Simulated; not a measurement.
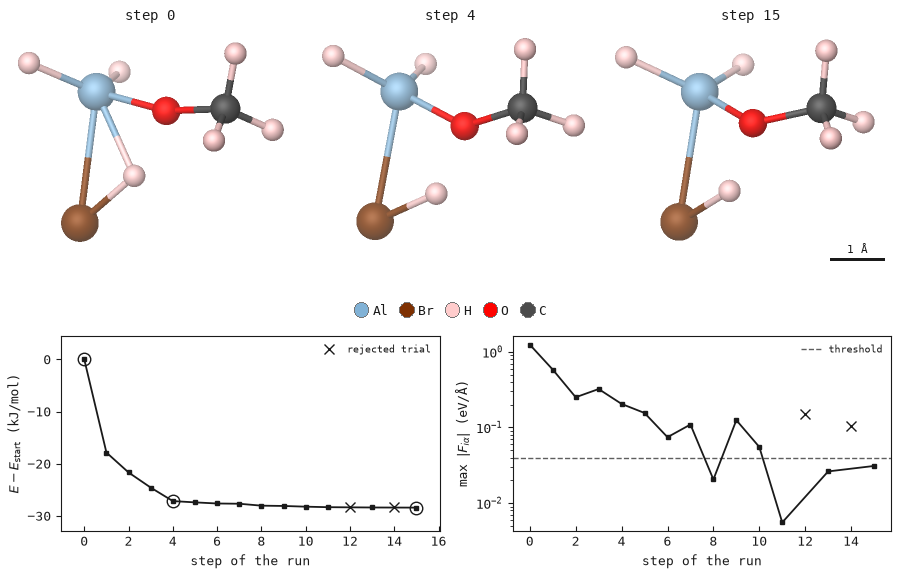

Frames of a constrained relaxation of CH₆AlBrO, marked on the history of the run. Style: ball-and-stick. Shown from a free direction.

The reaction that was planned forms Al1–O6, Br2–H5 and breaks Al1–Br2, H5–O6 (atoms numbered from 1 in input order).

Level of theory: RKS PBE0-D4/def2-SVP. Set-up: held fixed: the distance between atoms 1 (Al) and 6 (O), the distance between atoms 2 (Br) and 5 (H), the distance between atoms 1 (Al) and 2 (Br), the distance between atoms 5 (H) and 6 (O), counting from 1; force threshold 0.04 eV/Å; at most 150 steps.

Question: Describe the path.

Answer: An H atom moves most after the best rigid fit: 0.52 Å. By element the largest moves are H 0.52 Å, O 0.45 Å, C 0.11 Å, Al 0.10 Å, Br 0.09 Å. Near-neighbour distances that change, for instance: Al–H 1.847 → 2.107 Å, Al–H 1.541 → 1.591 Å, C–H 1.093 → 1.102 Å, C–O 1.411 → 1.404 Å. Bond angles that change, for instance: Al–O–C 166.3° → 136.2°, Al–Br–H 48.1° → 57.8°, Br–Al–O 84.6° → 79.8°. Over 13 accepted moves (15 points after the start) the energy falls by 28.4 kJ/mol. The largest force component left free by the constraints goes from 1.2 to 0.031 eV/Å. The line search rejected the trial steps at points 12, 14 of the run, counted from 0. The forces were under the threshold at step 8 (counted from 0), but the run went on from there. From step 0 to 4: an H atom moves most (0.34 Å), energy −27.1 kJ/mol. From step 4 to 15: an H atom moves most (0.39 Å), energy −1.25 kJ/mol.

Run time: the PBE0-D4/def2-SVP run behind this (10 atoms in its input) took 15 s on 8 threads of Arm Neoverse V2. The command was `dft run in.yaml --threads 8 --pin off --events-out ev --progress --plain --max-ram 19148MiB`. The host was shared, so the time is rough. The program was a development build.
